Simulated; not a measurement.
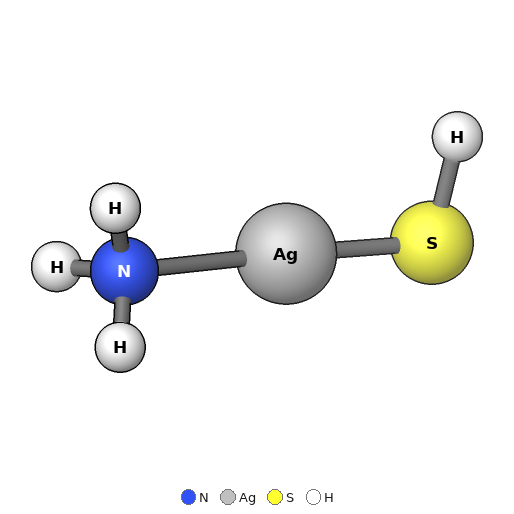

(Drawn from a calculation with the program.)

A ball-and-stick model of a molecule.

The species is neutral and a spin singlet. Geometry: moved along internal coordinates away from the minimum.

What does the picture show?

The molecule is AgH₄NS. Its SMILES string is `[NH3+][Ag-][SH]`. Coordination: 1 N tetrahedral; 1 Ag linear; 1 S bent.

Cost: the run behind this (7 atoms in its input) needed 1.5 s (wall time) on 4 threads (processor not recorded). The program was a development build.
